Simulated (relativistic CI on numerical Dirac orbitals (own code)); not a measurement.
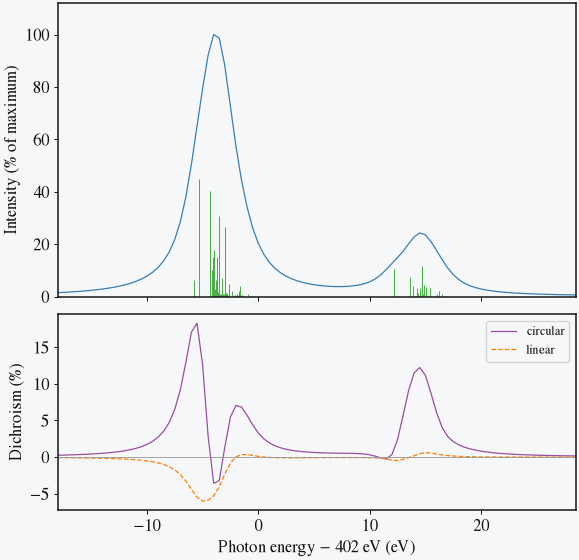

M₂,₃ X-ray absorption of Mo²⁺, [Kr] 4d⁴, in a field of Td symmetry with 10Dq = −7,350 cm⁻¹. Sticks are the strongest transitions, on a scale of their own. Multiplet model: relativistic Dirac–Coulomb–Breit theory, one configuration a step, Slater integrals scaled by 0.8, 10 K, Voigt broadening (Lorentzian 3 eV, Gaussian 0.4 eV full widths), computed with a radial Dirac CI code. Dichroism is for the ground state at zero temperature, magnetised by an exchange field of 10 meV on Sz (linear: z less the mean of x and y).

Question: Give the peaks, the centroid and the ground-state spin.

Answer: The main maxima lie at 398.2 eV (100) and 416.6 eV (24), heights in % of the largest; the centroid is at 401.8 eV. The lower edge holds 0.80 of the intensity (branching ratio, edges parted at 410 eV), and the core spin-orbit splitting of the orbitals is 17.9 eV. The ground state has S = 1.98. The circular dichroism (Δm = −1 less Δm = +1) is largest at 396.5 eV, 18 % of the isotropic maximum; its integrals over the lower and upper edge are 0.034 and 0.021 of the sum over the three polarisations. The magnetised ground state has ⟨Lz⟩ = 0.66 and ⟨Sz⟩ = −1.26.

Note: free-ion energies, so absolute edge positions are off by a few eV from solids.
